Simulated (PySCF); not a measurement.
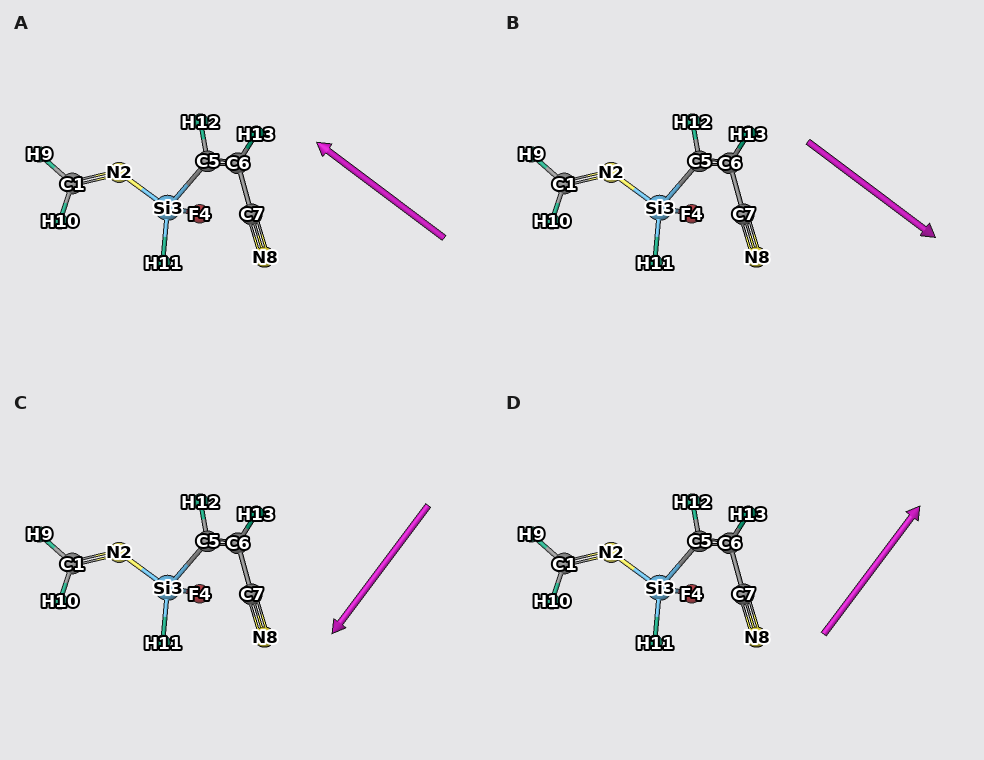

The same molecule four times, each with an arrow. Geometry: a distorted geometry made from a computed GFN2-xTB structure, not a minimum. Properties computed with B3LYP/def2-SVPD, gas phase (PySCF 2.14.0).

Which arrow points along the dipole moment, from the negative to the positive end?

A. The dipole moment is 4.91 D; it points from the side of N8 to the side of H9 (the outermost atoms at the two ends).

Cost: the TDDFT B3LYP/def2-SVPD run behind this (13 atoms in its input) took 19 s (wall time) on one thread (processor not recorded).
